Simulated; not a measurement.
Nudged elastic band of Si10CO24 (charge +2) (part 2 of 3)

Si10CO24 (defect cell, 35 atoms in the cell, total charge +2); DFT PBE, scalar-relativistic, plane waves, PAW, PAW set soft_1, no spin polarisation; cutoff 420 eV, 2×2×1 k-mesh, Gaussian smearing of 0.05 eV. The structure derives from an entry of the Crystallography Open Database. The run did not end well. One setting was made poor on purpose. It belongs to a series of runs on one base structure; here: band between the two ends. The run did not end well; see the last part.

**Log, continued**
```
NEB image 3
preconditioner: auto → Resta (q_TF=auto, 2.352 Å⁻¹)  ε∞=2.8  [insulator: Δε(μ)=2.172 eV  Ē_g=17.210 eV  σ=0.050 eV  W_gap=1.00  n_scr=102 (ndim 8)  ℏωp=23.3 eV  f_vac=0.038  D(μ)=0.00/eV (n_scr^D=0)  ε∞_Penn≈2.8]
preconditioner: auto → LDOS  [insulator: Δε(μ)=0.088 eV  Ē_g=15.903 eV  σ=0.050 eV  W_gap=0.78  n_scr=102 (ndim 8)  ℏωp=23.3 eV  f_vac=0.050  D(μ)=12.54/eV (n_scr^D=88)  ε∞_Penn≈3.1  β→1.0]
  greatest PAW one-centre occupation: 0.900 electrons in one spin orbital (limit 2), on the O atom at site 3 (counted from 0), in its partial waves of l = 0
NEB iter   1: max|band force component| = 1.368e3 eV/Å  barrier→ = 354.3061 eV  barrier← = 351.7410 eV  Δτ_max = 0.2000 Å  (109 SCF iters)
NEB image 1
Initial density: handed on by an earlier stage of this run
Initial wavefunctions: those handed on with the density
preconditioner: auto → LDOS  [metal: Δε(μ)=0.034 eV  Ē_g=15.770 eV  σ=0.050 eV  W_gap=0.36  n_scr=102 (ndim 8)  ℏωp=23.8 eV  f_vac=0.149  D(μ)=19.85/eV (n_scr^D=182)  β→1.0]
NEB image 2
preconditioner: auto → LDOS  [insulator: Δε(μ)=0.077 eV  Ē_g=15.397 eV  σ=0.050 eV  W_gap=0.72  n_scr=102 (ndim 8)  ℏωp=23.8 eV  f_vac=0.141  D(μ)=17.31/eV (n_scr^D=138)  ε∞_Penn≈3.4  β→1.0]
NEB image 3
preconditioner: auto → LDOS  [metal: Δε(μ)=0.038 eV  Ē_g=15.708 eV  σ=0.050 eV  W_gap=0.40  n_scr=102 (ndim 8)  ℏωp=23.7 eV  f_vac=0.144  D(μ)=24.27/eV (n_scr^D=224)  β→1.0]
  greatest PAW one-centre occupation: 0.920 electrons in one spin orbital (limit 2), on the O atom at site 3 (counted from 0), in its partial waves of l = 0
NEB iter   2: max|band force component| = 1.228e2 eV/Å  barrier→ = 33.8587 eV  barrier← = 31.2935 eV  Δτ_max = 0.2000 Å  (55 SCF iters)
[... from here on the SCF iterations and repeated set-up lines of each step are left out, up to the last step ...]
NEB image 1
NEB image 2
NEB image 3
NEB iter   3: max|band force component| = 7.566e0 eV/Å  barrier→ = 16.0954 eV  barrier← = 13.5302 eV  Δτ_max = 0.1378 Å  (61 SCF iters)
NEB image 1
NEB image 2
NEB image 3
NEB iter   4: max|band force component| = 1.226e1 eV/Å  barrier→ = 14.0598 eV  barrier← = 11.4946 eV  Δτ_max = 0.0559 Å  (56 SCF iters)
NEB image 1
NEB image 2
NEB image 3
NEB iter   5: max|band force component| = 5.139e0 eV/Å  barrier→ = 13.6096 eV  barrier← = 11.0445 eV  Δτ_max = 0.0440 Å  (58 SCF iters)
NEB image 1
NEB image 2
NEB image 3
NEB iter   6: max|band force component| = 8.590e0 eV/Å  barrier→ = 13.3882 eV  barrier← = 10.8231 eV  Δτ_max = 0.0107 Å  (53 SCF iters)
NEB image 1
NEB image 2
NEB image 3
NEB iter   7: max|band force component| = 6.767e0 eV/Å  barrier→ = 13.2078 eV  barrier← = 10.6427 eV  Δτ_max = 0.0179 Å  (44 SCF iters)
NEB image 1
NEB image 2
NEB image 3
NEB iter   8: max|band force component| = 4.251e0 eV/Å  barrier→ = 12.9278 eV  barrier← = 10.3626 eV  Δτ_max = 0.0195 Å  (46 SCF iters)
NEB image 1
NEB image 2
NEB image 3
NEB iter   9: max|band force component| = 3.739e0 eV/Å  barrier→ = 12.6581 eV  barrier← = 10.0930 eV  Δτ_max = 0.0191 Å  (46 SCF iters)
NEB image 1
NEB image 2
NEB image 3
NEB iter  10: max|band force component| = 6.731e0 eV/Å  barrier→ = 12.4404 eV  barrier← = 9.8752 eV  Δτ_max = 0.0092 Å  (41 SCF iters)
NEB image 1
NEB image 2
NEB image 3
NEB iter  11: max|band force component| = 5.013e0 eV/Å  barrier→ = 12.3988 eV  barrier← = 9.8337 eV  Δτ_max = 0.0159 Å  (38 SCF iters)
NEB image 1
NEB image 2
NEB image 3
NEB iter  12: max|band force component| = 2.855e0 eV/Å  barrier→ = 12.3477 eV  barrier← = 9.7826 eV  Δτ_max = 0.0181 Å  (39 SCF iters)
NEB image 1
NEB image 2
NEB image 3
NEB iter  13: max|band force component| = 3.838e0 eV/Å  barrier→ = 12.2916 eV  barrier← = 9.7264 eV  Δτ_max = 0.0145 Å  (39 SCF iters)
NEB image 1
NEB image 2
NEB image 3
NEB iter  14: max|band force component| = 4.953e0 eV/Å  barrier→ = 12.1858 eV  barrier← = 9.6206 eV  Δτ_max = 0.0156 Å  (39 SCF iters)
NEB image 1
NEB image 2
NEB image 3
NEB iter  15: max|band force component| = 5.156e0 eV/Å  barrier→ = 11.9937 eV  barrier← = 9.4285 eV  Δτ_max = 0.0196 Å  (40 SCF iters)
NEB image 1
NEB image 2
NEB image 3
NEB iter  16: max|band force component| = 4.392e0 eV/Å  barrier→ = 11.7215 eV  barrier← = 9.1564 eV  Δτ_max = 0.0268 Å  (37 SCF iters)
NEB image 1
NEB image 2
NEB image 3
NEB iter  17: max|band force component| = 2.803e0 eV/Å  barrier→ = 11.3793 eV  barrier← = 8.8142 eV  Δτ_max = 0.0333 Å  (42 SCF iters)
NEB image 1
NEB image 2
NEB image 3
NEB iter  18: max|band force component| = 2.987e0 eV/Å  barrier→ = 11.0250 eV  barrier← = 8.4599 eV  Δτ_max = 0.0363 Å  (41 SCF iters)
NEB image 1
NEB image 2
NEB image 3
NEB iter  19: max|band force component| = 4.099e0 eV/Å  barrier→ = 10.6701 eV  barrier← = 8.1049 eV  Δτ_max = 0.0435 Å  (42 SCF iters)
NEB image 1
NEB image 2
NEB image 3
NEB iter  20: max|band force component| = 2.298e0 eV/Å  barrier→ = 10.3155 eV  barrier← = 7.7504 eV  Δτ_max = 0.0528 Å  (39 SCF iters)
NEB image 1
NEB image 2
NEB image 3
NEB iter  21: max|band force component| = 2.116e0 eV/Å  barrier→ = 10.0723 eV  barrier← = 7.5071 eV  Δτ_max = 0.0570 Å  (37 SCF iters)
NEB image 1
NEB image 2
NEB image 3
NEB iter  22: max|band force component| = 2.888e0 eV/Å  barrier→ = 9.9247 eV  barrier← = 7.3596 eV  Δτ_max = 0.0577 Å  (37 SCF iters)
NEB image 1
NEB image 2
NEB image 3
NEB iter  23: max|band force component| = 2.664e0 eV/Å  barrier→ = 9.8500 eV  barrier← = 7.2848 eV  Δτ_max = 0.0106 Å  (43 SCF iters)
NEB image 1
NEB image 2
NEB image 3
NEB iter  24: max|band force component| = 2.140e0 eV/Å  barrier→ = 9.7797 eV  barrier← = 7.2146 eV  Δτ_max = 0.0188 Å  (34 SCF iters)
NEB image 1
NEB image 2
NEB image 3
NEB iter  25: max|band force component| = 1.332e0 eV/Å  barrier→ = 9.6915 eV  barrier← = 7.1264 eV  Δτ_max = 0.0226 Å  (37 SCF iters)
NEB image 1
NEB image 2
NEB image 3
NEB iter  26: max|band force component| = 1.346e0 eV/Å  barrier→ = 9.6309 eV  barrier← = 7.0658 eV  Δτ_max = 0.0216 Å  (37 SCF iters)
NEB image 1
NEB image 2
NEB image 3
NEB iter  27: max|band force component| = 1.111e0 eV/Å  barrier→ = 9.6094 eV  barrier← = 7.0443 eV  Δτ_max = 0.0044 Å  (36 SCF iters)
NEB image 1
NEB image 2
NEB image 3
NEB iter  28: max|band force component| = 1.071e0 eV/Å  barrier→ = 9.5952 eV  barrier← = 7.0300 eV  Δτ_max = 0.0082 Å  (27 SCF iters)
NEB image 1
NEB image 2
NEB image 3
NEB iter  29: max|band force component| = 1.015e0 eV/Å  barrier→ = 9.5702 eV  barrier← = 7.0051 eV  Δτ_max = 0.0119 Å  (31 SCF iters)
NEB image 1
NEB image 2
NEB image 3
NEB iter  30: max|band force component| = 9.821e-1 eV/Å  barrier→ = 9.5394 eV  barrier← = 6.9743 eV  Δτ_max = 0.0154 Å  (33 SCF iters)
NEB image 1
NEB image 2
NEB image 3
NEB iter  31: max|band force component| = 9.360e-1 eV/Å  barrier→ = 9.5072 eV  barrier← = 6.9420 eV  Δτ_max = 0.0187 Å  (34 SCF iters)
NEB image 1
NEB image 2
NEB image 3
NEB iter  32: max|band force component| = 9.247e-1 eV/Å  barrier→ = 9.4741 eV  barrier← = 6.9089 eV  Δτ_max = 0.0218 Å  (37 SCF iters)
NEB image 1
NEB image 2
NEB image 3
NEB iter  33: max|band force component| = 1.112e0 eV/Å  barrier→ = 9.4349 eV  barrier← = 6.8698 eV  Δτ_max = 0.0272 Å  (37 SCF iters)
NEB image 1
NEB image 2
NEB image 3
NEB iter  34: max|band force component| = 9.002e-1 eV/Å  barrier→ = 9.3781 eV  barrier← = 6.8130 eV  Δτ_max = 0.0333 Å  (40 SCF iters)
NEB image 1
NEB image 2
NEB image 3
NEB iter  35: max|band force component| = 9.122e-1 eV/Å  barrier→ = 9.3054 eV  barrier← = 6.7403 eV  Δτ_max = 0.0403 Å  (42 SCF iters)
NEB image 1
NEB image 2
NEB image 3
NEB iter  36: max|band force component| = 1.410e0 eV/Å  barrier→ = 9.2325 eV  barrier← = 6.6674 eV  Δτ_max = 0.0458 Å  (44 SCF iters)
NEB image 1
NEB image 2
NEB image 3
NEB iter  37: max|band force component| = 1.379e0 eV/Å  barrier→ = 9.1926 eV  barrier← = 6.6275 eV  Δτ_max = 0.0475 Å  (51 SCF iters)
NEB image 1
NEB image 2
NEB image 3
NEB iter  38: max|band force component| = 2.094e0 eV/Å  barrier→ = 9.1477 eV  barrier← = 6.5826 eV  Δτ_max = 0.0501 Å  (52 SCF iters)
NEB image 1
preconditioner: auto → LDOS  [metal: Δε(μ)=0.010 eV  Ē_g=16.044 eV  σ=0.050 eV  W_gap=0.11  n_scr=102 (ndim 8)  ℏωp=23.8 eV  f_vac=0.147  D(μ)=30.24/eV (n_scr^D=316)  β→1.0]
NEB image 2
preconditioner: auto → Resta (q_TF=auto, 2.352 Å⁻¹)  ε∞=3.3  [insulator: Δε(μ)=0.169 eV  Ē_g=15.747 eV  σ=0.050 eV  W_gap=0.98  n_scr=102 (ndim 8)  ℏωp=23.8 eV  f_vac=0.141  D(μ)=0.97/eV (n_scr^D=0)  ε∞_Penn≈3.3]
NEB image 3
preconditioner: auto → LDOS  [metal: Δε(μ)=0.009 eV  Ē_g=15.826 eV  σ=0.050 eV  W_gap=0.10  n_scr=102 (ndim 8)  ℏωp=23.8 eV  f_vac=0.138  D(μ)=36.07/eV (n_scr^D=416)  β→1.0]
NEB iter  39: max|band force component| = 2.576e0 eV/Å  barrier→ = 9.1364 eV  barrier← = 6.5713 eV  Δτ_max = 0.0294 Å  (57 SCF iters)
```

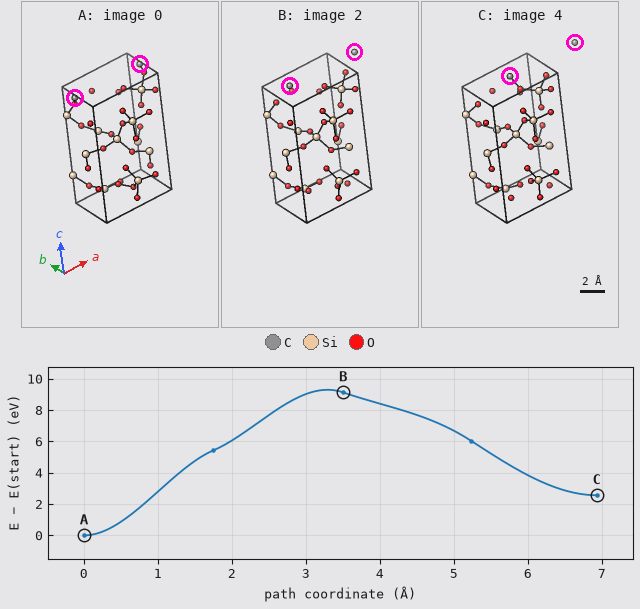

Figure 1. Images of the last band (counted from 0; ball-and-stick, simulation cell, seen slightly off an axis), with the moving atom and its periodic copies ringed, above the energy along the path; the line is a cubic interpolation that uses the forces. The highest image is number 2, 9.136 eV above the start and 6.571 eV above the end; the end lies 2.565 eV above the start. The path is 6.93 Å long, and C1 moves most (3.77 Å). The band had not converged after 39 iterations.

```
Step failed. What follows is not a result of the run: it is the report of the last solve that finished, which converged after 24 SCF iterations.
Free energy (F): -20250.319432 eV
Harris-Foulkes:  -20250.319432 eV  (|F-HF|=7.33e-8)
Internal energy: -20250.278602 eV  (E = F + TS)
E sigma→0 (E₀):  -20250.299017 eV
Entropy (-TS):   -0.040830 eV (-1.167 meV/atom)
Fermi energy:    2.583343 eV
--- Per-component energies (eV) ---
  E_band       = -955.330724
  E_kinetic    = 4583.968705
  E_local      = -11957.680176  (includes V_loc(G=0)·N_el)
[...]
  E_nonlocal   = 1492.566329
  E_hartree    = 4352.970308
  E_xc         = -2310.164321
  E_vxc        = -2702.333612  (∫ρ·V_xc dr)
  E_paw        = -9131.874908  (= ΣΔE_a)
  E_vpaw       = -1077.811375  (= ΣTr[D̂ρ^β])
  E_aug_tail   = 0.019263  (compensation charges beyond the density's cutoff)
  E_ewald      = -7280.083802
  E_smearing   = -0.040830  (= −TS)
  E_closure    = 0.000000  (closes the sum)
  E_deformation_potential = 22.089996  (in the stress; not in F)
  Σ components = -20250.319432   (vs F -20250.319432, Δ=0.00e0)
--- Forces (eV/Å), atoms counted from 1 ---
  atom   1  C     -4.89878935     0.40191691     3.15501687
  atom   2  Si     0.05086101     0.09928870     0.15688184
  atom   3  Si    -0.04053293     0.12738122    -0.03330916
  atom   4  O      1.65585325    -0.06847889    -1.73861094
  atom   5  O     -0.03369235     0.17407436     0.00261272
  atom   6  O     -0.03628511    -0.12826816     0.20856919
  atom   7  O      0.14019189     0.53681969    -0.27575600
  atom   8  O      0.06305219     0.02484586    -0.11730834
  atom   9  O      0.10765155     0.12047529     0.13585287
  atom  10  Si     0.08011067     0.10805920    -0.07916624
  atom  11  Si     0.06155464     0.04069164    -0.06391866
  atom  12  Si     0.08885959    -0.12805831    -0.02829909
  atom  13  O      0.06200458     0.10857209    -0.14269284
  atom  14  O      0.12924665    -0.02206904     0.04999397
  atom  15  O      0.08454148     0.00631495    -0.18825987
  atom  16  O      0.04683249     0.05089696     0.01811955
  atom  17  O      0.32555633    -0.21014159    -0.16984721
  atom  18  O     -0.01938516     0.00641454    -0.03735839
  atom  19  Si    -0.03821662     0.26509122    -0.00166384
  atom  20  Si     0.10804558     0.06374614    -0.11371383
  atom  21  Si     0.07177722     0.02078845    -0.03834857
  atom  22  O     -0.16679242     0.14171820    -0.12750307
  atom  23  O      0.04735041     0.01118775    -0.06528619
  atom  24  O     -0.01044838     0.06017552    -0.08608785
  atom  25  O     -0.05185368     0.14037973     0.07190857
  atom  26  O      0.05627780    -0.03844715    -0.04605401
  atom  27  O      0.08489709     0.07319102    -0.12151074
  atom  28  Si     0.02060234    -0.05793323     0.00121446
  atom  29  Si     0.51293577    -0.20673116    -0.40423872
  atom  30  O     -0.04309674    -0.14942933    -0.00554362
  atom  31  O      1.50622249    -1.00856072    -0.21058529
  atom  32  O      0.02337836     0.03260073     0.01781509
  atom  33  O     -0.10027581    -0.27781073     0.06420797
  atom  34  O      0.01261056    -0.06392534     0.20110995
  atom  35  O      0.09879422    -0.25482727     0.01175094
  max |Σ_I F_I| component: 1.60e-4 eV/Å
--- Band table (eV) ---
  k-point 0: bands = ["-21.1351", "-20.3910", "-18.9644", "-17.4555", "-16.9310", "-16.8387", "-16.7490", "-16.6248", "-16.4157", "-16.1849", "-16.1238", "-16.0942", "-15.8017", "-15.6719", "-15.6093", "-15.4766", "-15.3315", "-15.2165", "-15.1749", "-15.0977", "-14.9705", "-13.8905", "-13.7721", "-12.1021", "-7.2629", "-6.5181", "-6.4257", "-6.2752", "-5.7854", "-5.7751", "-5.1602", "-4.8183", "-4.7182", "-4.5638", "-4.2895", "-4.1717", "-4.0585", "-3.8671", "-3.8383", "-3.6097", "-3.5468", "-3.3221", "-3.2367", "-3.0045", "-2.9636", "-2.7905", "-2.7076", "-2.6288", "-1.7299", "-1.5515", "-1.4396", "-1.2287", "-1.1277", "-1.0034", "-0.9441", "-0.8996", "-0.7854", "-0.6655", "-0.6215", "-0.5382", "-0.4751", "-0.3302", "-0.2407", "-0.0851", "-0.0455", "0.0149", "0.0418", "0.1526", "0.2826", "0.3042", "0.3620", "0.4160", "0.5229", "0.5726", "0.6569", "0.7246", "0.8256", "0.8919", "0.9024", "0.9840", "1.0756", "1.1456", "1.2141", "1.2995", "1.3238", "1.5294", "1.5792", "1.6221", "1.8191", "2.1551", "2.1720", "2.3856", "2.5121", "2.6315", "6.0782", "6.4258", "7.0122", "7.7968", "7.8624", "8.2393", "8.7107", "9.3928", "10.1266", "10.4456", "10.5240", "10.6756", "10.8181", "11.0778", "11.1627", "11.3747", "11.4331", "11.5815", "11.6111", "11.7787", "11.8650", "11.9679", "12.1542", "12.1907", "12.3325", "12.4683", "12.6398", "12.8047", "12.8893", "12.9209", "12.9702", "13.2096", "13.3261", "13.3590"]
```

The PBE path search behind this (35 atoms in its input) lasted 22 min of wall time on 2 threads of Intel Xeon Platinum 8375C (Ice Lake), with a peak memory of 1.4 GiB. Command: `dft run input.yaml --threads 2 --pin off --max-ram 5120MiB --backend cpu --events-out ev --progress --plain --runs-dir out`. The host was shared, so the time is rough. The program was a development build.
